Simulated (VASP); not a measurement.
# Run report: Ta2SiN2, geometry relaxation (part 1 of 5)

- system: Ta2SiN2 (5 atoms in the cell)
- method: Kohn-Sham DFT of a periodic cell, PBE, VASP PAW PBE potentials, recommended, no spin polarisation (VASP 6.6.1)

The structure was made by swapping elements on the sites of another compound; it need not be a known phase. The run did not end well.

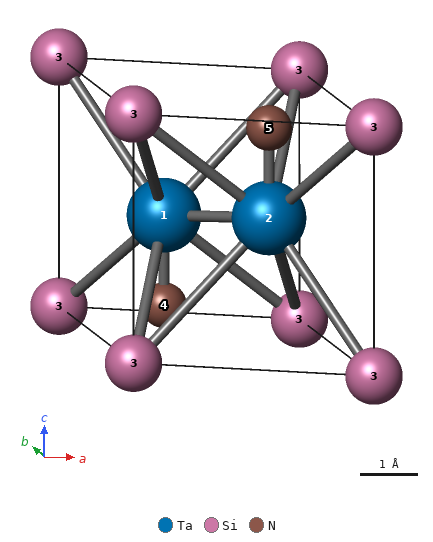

Figure 1. The input geometry (ball-and-stick view of the cell of the calculation, seen slightly off an axis; atoms are numbered from 1 in the order of the input).

**INCAR**
```
ALGO = Fast ; EDIFF = 1E-4
EDIFFG = -0.08 ; ENCUT = 520
GGA = PE ; IBRION = 2
ISIF = 3 ; ISMEAR = 0
KPAR = 2 ; LASPH = T
LCHARG = F ; LREAL = F
LWAVE = F ; NELM = 60
NSW = 24 ; PREC = Normal
SIGMA = 0.15
```

**KPOINTS**
```
k-points
0
Gamma
  4 4 3
```

**POSCAR**
```
Ta2SiN2
1.0
    4.3665476500      0.0000000000      0.0000000000
   -2.1832738300      3.7815411900      0.0000000000
    0.0000000000      0.0000000000      4.5557680500
Ta Si N
2 1 2
Direct
    0.3333333300      0.6666666700      0.4589000000
    0.6666666700      0.3333333300      0.5411000000
    0.0000000000      0.0000000000      0.0000000000
    0.3333333300      0.6666666700      0.0976000000
    0.6666666700      0.3333333300      0.9024000000
```

Run as:
```bash
cat potpaw_PBE.64/Ta_pv/POTCAR potpaw_PBE.64/Si/POTCAR potpaw_PBE.64/N/POTCAR > POTCAR
mpirun -np 2 vasp_std > vasp.out
```

**OSZICAR**
```
N       E                     dE             d eps       ncg     rms          rms(c)
DAV:   1     0.294145155603E+03    0.29415E+03   -0.19713E+04   404   0.158E+03
DAV:   2    -0.214304611122E+02   -0.31558E+03   -0.30764E+03   444   0.415E+02
DAV:   3    -0.435022037433E+02   -0.22072E+02   -0.21688E+02   546   0.956E+01
DAV:   4    -0.439554948563E+02   -0.45329E+00   -0.45030E+00   468   0.136E+01
DAV:   5    -0.439673782719E+02   -0.11883E-01   -0.11879E-01   512   0.198E+00    0.369E+01
RMM:   6    -0.388188374691E+02    0.51485E+01   -0.42940E+01   464   0.281E+01    0.170E+01
RMM:   7    -0.378336162821E+02    0.98522E+00   -0.51072E+00   396   0.144E+01    0.119E+01
RMM:   8    -0.377181393374E+02    0.11548E+00   -0.98289E-01   430   0.578E+00    0.239E+00
RMM:   9    -0.377230341047E+02   -0.48948E-02   -0.26510E-01   487   0.266E+00    0.418E-01
RMM:  10    -0.377213741459E+02    0.16600E-02   -0.28829E-02   431   0.106E+00    0.209E-01
RMM:  11    -0.377219019779E+02   -0.52783E-03   -0.74859E-03   469   0.482E-01    0.814E-02
RMM:  12    -0.377218868919E+02    0.15086E-04   -0.23954E-03   384   0.238E-01    0.333E-02
RMM:  13    -0.377218951528E+02   -0.82608E-05   -0.42988E-04   303   0.105E-01
   1 F= -.37721895E+02 E0= -.37703425E+02  d E =-.377219E+02
       N       E                     dE             d eps       ncg     rms          rms(c)
DAV:   1    -0.105769606283E+02    0.27145E+02   -0.44362E+03   460   0.514E+02    0.925E+01
RMM:   2    -0.295856452040E+02   -0.19009E+02   -0.54182E+02   556   0.150E+02    0.393E+01
RMM:   3    -0.371180144953E+02   -0.75324E+01   -0.15773E+02   538   0.682E+01    0.355E+01
RMM:   4    -0.323815621890E+02    0.47365E+01   -0.25733E+01   498   0.275E+01    0.330E+01
RMM:   5    -0.322052162829E+02    0.17635E+00   -0.13890E+01   497   0.153E+01    0.125E+01
RMM:   6    -0.405616965341E+02   -0.83565E+01   -0.39195E+01   562   0.218E+01    0.191E+01
RMM:   7    -0.326045802893E+02    0.79571E+01   -0.22044E+01   544   0.171E+01    0.776E+00
RMM:   8    -0.331045775097E+02   -0.50000E+00   -0.54217E+00   538   0.691E+00    0.364E+00
RMM:   9    -0.329811202902E+02    0.12346E+00   -0.14362E+00   515   0.311E+00    0.171E+00
RMM:  10    -0.330044383763E+02   -0.23318E-01   -0.56239E-01   524   0.207E+00    0.148E+00
RMM:  11    -0.330734160698E+02   -0.68978E-01   -0.38902E-01   503   0.175E+00    0.192E+00
RMM:  12    -0.330610466505E+02    0.12369E-01   -0.15465E-01   523   0.890E-01    0.171E+00
RMM:  13    -0.330479047944E+02    0.13142E-01   -0.75919E-02   526   0.586E-01    0.969E-01
RMM:  14    -0.330453166594E+02    0.25881E-02   -0.75292E-02   517   0.736E-01    0.427E-01
RMM:  15    -0.330460741403E+02   -0.75748E-03   -0.18043E-02   437   0.328E-01    0.261E-01
RMM:  16    -0.330467715255E+02   -0.69739E-03   -0.98417E-03   432   0.172E-01    0.223E-01
RMM:  17    -0.330472138191E+02   -0.44229E-03   -0.47586E-03   332   0.102E-01    0.174E-01
RMM:  18    -0.330476681933E+02   -0.45437E-03   -0.56823E-03   455   0.149E-01    0.148E-01
RMM:  19    -0.330475924323E+02    0.75761E-04   -0.16314E-03   319   0.894E-02    0.749E-02
RMM:  20    -0.330477043525E+02   -0.11192E-03   -0.13326E-03   246   0.518E-02    0.259E-02
RMM:  21    -0.330477709547E+02   -0.66602E-04   -0.64792E-04   184   0.370E-02
   2 F= -.33047771E+02 E0= -.33001788E+02  d E =0.467412E+01
       N       E                     dE             d eps       ncg     rms          rms(c)
DAV:   1    -0.336845140956E+02   -0.63681E+00   -0.80619E+01   444   0.697E+01    0.473E+00
RMM:   2    -0.334286602180E+02    0.25585E+00   -0.42181E+00   435   0.163E+01    0.198E+00
RMM:   3    -0.335590238733E+02   -0.13036E+00   -0.20257E+00   471   0.854E+00    0.242E+00
RMM:   4    -0.335148264252E+02    0.44197E-01   -0.36205E-01   512   0.351E+00    0.899E-01
RMM:   5    -0.334961686864E+02    0.18658E-01   -0.93490E-02   473   0.175E+00    0.541E-01
RMM:   6    -0.334977968545E+02   -0.16282E-02   -0.95462E-02   503   0.130E+00    0.329E-01
RMM:   7    -0.334964496147E+02    0.13472E-02   -0.30347E-02   437   0.793E-01    0.235E-01
RMM:   8    -0.334978680730E+02   -0.14185E-02   -0.11983E-02   528   0.411E-01    0.210E-01
RMM:   9    -0.334966831522E+02    0.11849E-02   -0.45619E-03   425   0.252E-01    0.678E-02
RMM:  10    -0.334968707611E+02   -0.18761E-03   -0.38808E-03   436   0.182E-01    0.464E-02
RMM:  11    -0.334968707265E+02    0.34540E-07   -0.64092E-04   304   0.869E-02
   3 F= -.33496871E+02 E0= -.33456811E+02  d E =0.422502E+01
       N       E                     dE             d eps       ncg     rms          rms(c)
DAV:   1    -0.342809587088E+02   -0.78409E+00   -0.78259E+01   396   0.691E+01    0.459E+00
RMM:   2    -0.341254873698E+02    0.15547E+00   -0.37619E+00   439   0.159E+01    0.377E+00
RMM:   3    -0.341501439207E+02   -0.24657E-01   -0.14544E+00   478   0.754E+00    0.255E+00
RMM:   4    -0.340308513485E+02    0.11929E+00   -0.39879E-01   482   0.400E+00    0.650E-01
RMM:   5    -0.340323775630E+02   -0.15262E-02   -0.11768E-01   493   0.193E+00    0.313E-01
RMM:   6    -0.340347796406E+02   -0.24021E-02   -0.41956E-02   505   0.951E-01    0.254E-01
RMM:   7    -0.340367159696E+02   -0.19363E-02   -0.16599E-02   549   0.466E-01    0.120E-01
RMM:   8    -0.340369932951E+02   -0.27733E-03   -0.61124E-03   495   0.272E-01    0.431E-02
RMM:   9    -0.340372938394E+02   -0.30054E-03   -0.31411E-03   403   0.155E-01    0.255E-02
RMM:  10    -0.340374118372E+02   -0.11800E-03   -0.13396E-03   287   0.864E-02    0.730E-03
RMM:  11    -0.340374897398E+02   -0.77903E-04   -0.79710E-04   243   0.514E-02
   4 F= -.34037490E+02 E0= -.33996284E+02  d E =0.368441E+01
       N       E                     dE             d eps       ncg     rms          rms(c)
DAV:   1    -0.382073848350E+02   -0.41700E+01   -0.62514E+02   396   0.194E+02    0.161E+01
RMM:   2    -0.374261136796E+02    0.78127E+00   -0.36614E+01   431   0.492E+01    0.850E+00
RMM:   3    -0.375180271763E+02   -0.91913E-01   -0.12546E+01   462   0.232E+01    0.481E+00
RMM:   4    -0.371576701719E+02    0.36036E+00   -0.31641E+00   474   0.108E+01    0.254E+00
RMM:   5    -0.371584179444E+02   -0.74777E-03   -0.10997E+00   457   0.560E+00    0.133E+00
RMM:   6    -0.371730070688E+02   -0.14589E-01   -0.31661E-01   498   0.288E+00    0.800E-01
RMM:   7    -0.371824584741E+02   -0.94514E-02   -0.20883E-01   465   0.187E+00    0.590E-01
RMM:   8    -0.371805894719E+02    0.18690E-02   -0.42526E-02   454   0.962E-01    0.259E-01
RMM:   9    -0.371804302472E+02    0.15922E-03   -0.27858E-02   463   0.534E-01    0.891E-02
RMM:  10    -0.371812249018E+02   -0.79465E-03   -0.83174E-03   452   0.283E-01    0.694E-02
RMM:  11    -0.371815023712E+02   -0.27747E-03   -0.37618E-03   342   0.123E-01    0.562E-02
RMM:  12    -0.371815832413E+02   -0.80870E-04   -0.14590E-03   294   0.780E-02    0.134E-02
RMM:  13    -0.371817142168E+02   -0.13098E-03   -0.13056E-03   220   0.481E-02    0.668E-03
RMM:  14    -0.371817775425E+02   -0.63326E-04   -0.63010E-04   190   0.300E-02
   5 F= -.37181778E+02 E0= -.37164032E+02  d E =0.540118E+00
       N       E                     dE             d eps       ncg     rms          rms(c)
DAV:   1    -0.395915505386E+02   -0.24098E+01   -0.16898E+02   420   0.105E+02    0.100E+01
RMM:   2    -0.393730815316E+02    0.21847E+00   -0.92611E+00   431   0.251E+01    0.523E+00
RMM:   3    -0.392469347654E+02    0.12615E+00   -0.20752E+00   440   0.107E+01    0.218E+00
RMM:   4    -0.391836656698E+02    0.63269E-01   -0.58228E-01   450   0.520E+00    0.752E-01
RMM:   5    -0.391835371336E+02    0.12854E-03   -0.13684E-01   456   0.242E+00    0.355E-01
RMM:   6    -0.391855037941E+02   -0.19667E-02   -0.32042E-02   497   0.105E+00    0.262E-01
RMM:   7    -0.391865162123E+02   -0.10124E-02   -0.88844E-03   502   0.533E-01    0.873E-02
RMM:   8    -0.391866173569E+02   -0.10114E-03   -0.29724E-03   434   0.295E-01    0.391E-02
RMM:   9    -0.391866923143E+02   -0.74957E-04   -0.92114E-04   307   0.149E-01
   6 F= -.39186692E+02 E0= -.39176422E+02  d E =-.146480E+01
       N       E                     dE             d eps       ncg     rms          rms(c)
DAV:   1    -0.397980771620E+02   -0.61146E+00   -0.43593E+01   468   0.564E+01    0.636E+00
RMM:   2    -0.397624182429E+02    0.35659E-01   -0.27919E+00   439   0.136E+01    0.326E+00
RMM:   3    -0.397182227382E+02    0.44196E-01   -0.44488E-01   415   0.532E+00    0.164E+00
RMM:   4    -0.397033711115E+02    0.14852E-01   -0.12562E-01   436   0.268E+00    0.340E-01
RMM:   5    -0.397052738845E+02   -0.19028E-02   -0.31224E-02   491   0.119E+00    0.205E-01
RMM:   6    -0.397056069162E+02   -0.33303E-03   -0.48656E-03   465   0.481E-01    0.110E-01
RMM:   7    -0.397057029747E+02   -0.96059E-04   -0.12608E-03   420   0.252E-01    0.366E-02
RMM:   8    -0.397057180045E+02   -0.15030E-04   -0.26429E-04   257   0.120E-01
   7 F= -.39705718E+02 E0= -.39692808E+02  d E =-.198382E+01
       N       E                     dE             d eps       ncg     rms          rms(c)
DAV:   1    -0.397337189431E+02   -0.28016E-01   -0.30347E+00   456   0.155E+01    0.182E+00
RMM:   2    -0.397316025905E+02    0.21164E-02   -0.20419E-01   433   0.369E+00    0.950E-01
RMM:   3    -0.397282126825E+02    0.33899E-02   -0.29121E-02   415   0.139E+00    0.510E-01
RMM:   4    -0.397271992576E+02    0.10134E-02   -0.79194E-03   419   0.691E-01    0.100E-01
RMM:   5    -0.397273715047E+02   -0.17225E-03   -0.23325E-03   456   0.318E-01    0.662E-02
RMM:   6    -0.397273843249E+02   -0.12820E-04   -0.35780E-04   282   0.129E-01
   8 F= -.39727384E+02 E0= -.39714173E+02  d E =-.200549E+01
       N       E                     dE             d eps       ncg     rms          rms(c)
DAV:   1    -0.451798269126E+02   -0.54525E+01   -0.24205E+02   402   0.127E+02    0.114E+01
RMM:   2    -0.419571590587E+02    0.32227E+01   -0.11911E+01   423   0.263E+01    0.547E+00
RMM:   3    -0.413590069212E+02    0.59815E+00   -0.25605E+00   416   0.116E+01    0.222E+00
RMM:   4    -0.412519605170E+02    0.10705E+00   -0.84764E-01   474   0.582E+00    0.124E+00
RMM:   5    -0.412453364112E+02    0.66241E-02   -0.15225E-01   440   0.245E+00    0.760E-01
RMM:   6    -0.412490590076E+02   -0.37226E-02   -0.60520E-02   449   0.147E+00    0.639E-01
RMM:   7    -0.412485936897E+02    0.46532E-03   -0.13678E-02   461   0.741E-01    0.103E-01
RMM:   8    -0.412487382877E+02   -0.14460E-03   -0.47569E-03   462   0.371E-01    0.126E-01
RMM:   9    -0.412487835956E+02   -0.45308E-04   -0.82379E-04   338   0.142E-01
   9 F= -.41248784E+02 E0= -.41240792E+02  d E =-.152140E+01
       N       E                     dE             d eps       ncg     rms          rms(c)
DAV:   1    -0.448312637044E+02   -0.35825E+01   -0.17916E+02   402   0.107E+02    0.925E+00
RMM:   2    -0.423307435162E+02    0.25005E+01   -0.94219E+00   417   0.231E+01    0.443E+00
RMM:   3    -0.419068638960E+02    0.42388E+00   -0.22161E+00   421   0.102E+01    0.202E+00
RMM:   4    -0.418200642066E+02    0.86800E-01   -0.54357E-01   449   0.489E+00    0.108E+00
RMM:   5    -0.418179111199E+02    0.21531E-02   -0.11954E-01   491   0.201E+00    0.810E-01
RMM:   6    -0.418235520987E+02   -0.56410E-02   -0.53104E-02   440   0.121E+00    0.369E-01
RMM:   7    -0.418194938915E+02    0.40582E-02   -0.13129E-02   416   0.732E-01    0.126E-01
RMM:   8    -0.418199732096E+02   -0.47932E-03   -0.69659E-03   479   0.373E-01    0.855E-02
RMM:   9    -0.418199688727E+02    0.43370E-05   -0.10330E-03   354   0.172E-01    0.753E-02
RMM:  10    -0.418199433771E+02    0.25496E-04   -0.25809E-04   260   0.713E-02
  10 F= -.41819943E+02 E0= -.41809503E+02  d E =-.209256E+01
       N       E                     dE             d eps       ncg     rms          rms(c)
DAV:   1    -0.425584539925E+02   -0.73849E+00   -0.22848E+02   444   0.117E+02    0.103E+01
RMM:   2    -0.420500216575E+02    0.50843E+00   -0.14291E+01   437   0.296E+01    0.454E+00
RMM:   3    -0.419515137901E+02    0.98508E-01   -0.24325E+00   413   0.124E+01    0.179E+00
RMM:   4    -0.419322795479E+02    0.19234E-01   -0.63454E-01   463   0.536E+00    0.104E+00
RMM:   5    -0.419325213546E+02   -0.24181E-03   -0.14250E-01   468   0.262E+00    0.489E-01
RMM:   6    -0.419355535242E+02   -0.30322E-02   -0.40153E-02   465   0.127E+00    0.377E-01
RMM:   7    -0.419366420404E+02   -0.10885E-02   -0.12991E-02   496   0.652E-01    0.125E-01
RMM:   8    -0.419368855955E+02   -0.24356E-03   -0.44252E-03   463   0.327E-01    0.732E-02
RMM:   9    -0.419369802112E+02   -0.94616E-04   -0.13473E-03   319   0.160E-01    0.111E-02
RMM:  10    -0.419370363435E+02   -0.56132E-04   -0.58071E-04   260   0.787E-02
  11 F= -.41937036E+02 E0= -.41924863E+02  d E =-.117093E+00
       N       E                     dE             d eps       ncg     rms          rms(c)
DAV:   1    -0.422766361250E+02   -0.33966E+00   -0.40832E+01   420   0.546E+01    0.442E+00
RMM:   2    -0.421575804251E+02    0.11906E+00   -0.26605E+00   440   0.130E+01    0.210E+00
RMM:   3    -0.421340524834E+02    0.23528E-01   -0.40870E-01   412   0.519E+00    0.852E-01
RMM:   4    -0.421297244046E+02    0.43281E-02   -0.10904E-01   460   0.228E+00    0.458E-01
RMM:   5    -0.421297880250E+02   -0.63620E-04   -0.24916E-02   481   0.105E+00    0.336E-01
RMM:   6    -0.421301700016E+02   -0.38198E-03   -0.72885E-03   452   0.555E-01    0.223E-01
RMM:   7    -0.421302874869E+02   -0.11749E-03   -0.24009E-03   457   0.305E-01    0.215E-02
RMM:   8    -0.421303101482E+02   -0.22661E-04   -0.57326E-04   282   0.119E-01
  12 F= -.42130310E+02 E0= -.42122098E+02  d E =-.310367E+00
       N       E                     dE             d eps       ncg     rms          rms(c)
DAV:   1    -0.434958126941E+02   -0.13655E+01   -0.60786E+01   396   0.615E+01    0.695E+00
RMM:   2    -0.426955959872E+02    0.80022E+00   -0.73285E+00   445   0.179E+01    0.355E+00
RMM:   3    -0.423233689390E+02    0.37223E+00   -0.87178E-01   416   0.802E+00    0.173E+00
RMM:   4    -0.422974599029E+02    0.25909E-01   -0.59323E-01   445   0.452E+00    0.156E+00
RMM:   5    -0.422934221068E+02    0.40378E-02   -0.20241E-01   449   0.285E+00    0.893E-01
RMM:   6    -0.422831499633E+02    0.10272E-01   -0.68834E-02   424   0.176E+00    0.349E-01
RMM:   7    -0.422826523951E+02    0.49757E-03   -0.16179E-02   482   0.762E-01    0.246E-01
RMM:   8    -0.422827875683E+02   -0.13517E-03   -0.56736E-03   466   0.355E-01    0.760E-02
RMM:   9    -0.422827597986E+02    0.27770E-04   -0.12914E-03   345   0.165E-01    0.452E-02
RMM:  10    -0.422828012338E+02   -0.41435E-04   -0.52240E-04   260   0.722E-02
  13 F= -.42282801E+02 E0= -.42266246E+02  d E =-.152491E+00
       N       E                     dE             d eps       ncg     rms          rms(c)
DAV:   1    -0.423067585805E+02   -0.23999E-01   -0.11678E+00   468   0.861E+00    0.861E-01
RMM:   2    -0.422913043063E+02    0.15454E-01   -0.11282E-01   445   0.230E+00    0.462E-01
RMM:   3    -0.422864434908E+02    0.48608E-02   -0.15292E-02   407   0.102E+00    0.221E-01
RMM:   4    -0.422856457415E+02    0.79775E-03   -0.74051E-03   432   0.542E-01    0.156E-01
RMM:   5    -0.422856805600E+02   -0.34819E-04   -0.14481E-03   445   0.256E-01    0.629E-02
RMM:   6    -0.422857002550E+02   -0.19695E-04   -0.61959E-04   313   0.148E-01
  14 F= -.42285700E+02 E0= -.42270477E+02  d E =-.155390E+00
       N       E                     dE             d eps       ncg     rms          rms(c)
DAV:   1    -0.429943235766E+02   -0.70864E+00   -0.30445E+01   408   0.479E+01    0.589E+00
RMM:   2    -0.425017819665E+02    0.49254E+00   -0.16647E+00   402   0.961E+00    0.211E+00
RMM:   3    -0.424171318668E+02    0.84650E-01   -0.39152E-01   410   0.496E+00    0.881E-01
RMM:   4    -0.424068830114E+02    0.10249E-01   -0.14300E-01   451   0.261E+00    0.532E-01
RMM:   5    -0.424068600116E+02    0.23000E-04   -0.29883E-02   429   0.126E+00    0.169E-01
RMM:   6    -0.424069114221E+02   -0.51410E-04   -0.98565E-03   443   0.626E-01    0.196E-01
RMM:   7    -0.424072541724E+02   -0.34275E-03   -0.28989E-03   500   0.311E-01    0.553E-02
RMM:   8    -0.424072541392E+02    0.33209E-07   -0.82087E-04   339   0.162E-01
  15 F= -.42407254E+02 E0= -.42389333E+02  d E =-.121554E+00
       N       E                     dE             d eps       ncg     rms          rms(c)
DAV:   1    -0.425089585243E+02   -0.10170E+00   -0.46705E+00   414   0.190E+01    0.231E+00
RMM:   2    -0.424335011252E+02    0.75457E-01   -0.24486E-01   402   0.371E+00    0.847E-01
RMM:   3    -0.424209583212E+02    0.12543E-01   -0.61987E-02   410   0.194E+00    0.361E-01
RMM:   4    -0.424192207053E+02    0.17376E-02   -0.23250E-02   451   0.104E+00    0.203E-01
RMM:   5    -0.424192346301E+02   -0.13925E-04   -0.48806E-03   424   0.504E-01    0.662E-02
RMM:   6    -0.424192066597E+02    0.27970E-04   -0.16666E-03   433   0.257E-01    0.732E-02
RMM:   7    -0.424192782780E+02   -0.71618E-04   -0.56073E-04   322   0.129E-01
  16 F= -.42419278E+02 E0= -.42400495E+02  d E =-.133578E+00
       N       E                     dE             d eps       ncg     rms          rms(c)
DAV:   1    -0.425032035449E+02   -0.83997E-01   -0.16858E+01   396   0.304E+01    0.113E+00
RMM:   2    -0.425141576531E+02   -0.10954E-01   -0.41123E-01   438   0.502E+00    0.609E-01
RMM:   3    -0.425134209798E+02    0.73667E-03   -0.69458E-02   434   0.200E+00    0.343E-01
RMM:   4    -0.425132927522E+02    0.12823E-03   -0.16504E-02   471   0.806E-01    0.151E-01
RMM:   5    -0.425133894619E+02   -0.96710E-04   -0.33778E-03   465   0.353E-01    0.822E-02
RMM:   6    -0.425134266895E+02   -0.37228E-04   -0.89810E-04   337   0.161E-01
  17 F= -.42513427E+02 E0= -.42495416E+02  d E =-.941484E-01
       N       E                     dE             d eps       ncg     rms          rms(c)
DAV:   1    -0.425632956051E+02   -0.49906E-01   -0.47982E+01   396   0.514E+01    0.194E+00
RMM:   2    -0.426065516847E+02   -0.43256E-01   -0.12438E+00   440   0.875E+00    0.914E-01
RMM:   3    -0.426151690817E+02   -0.86174E-02   -0.23787E-01   453   0.354E+00    0.606E-01
RMM:   4    -0.426149790106E+02    0.19007E-03   -0.46071E-02   475   0.138E+00    0.277E-01
RMM:   5    -0.426150645151E+02   -0.85505E-04   -0.11758E-02   469   0.652E-01    0.157E-01
RMM:   6    -0.426151407981E+02   -0.76283E-04   -0.26940E-03   446   0.296E-01    0.944E-02
RMM:   7    -0.426151890507E+02   -0.48253E-04   -0.84510E-04   304   0.137E-01
  18 F= -.42615189E+02 E0= -.42598974E+02  d E =-.195911E+00
       N       E                     dE             d eps       ncg     rms          rms(c)
```

Run time: the PBE cell relaxation behind this (5 atoms in its input) lasted 2.1 min of wall time on 2 MPI ranks of Intel Xeon Platinum 8259CL (Skylake/Cascade Lake). The host was shared, so the time is rough.
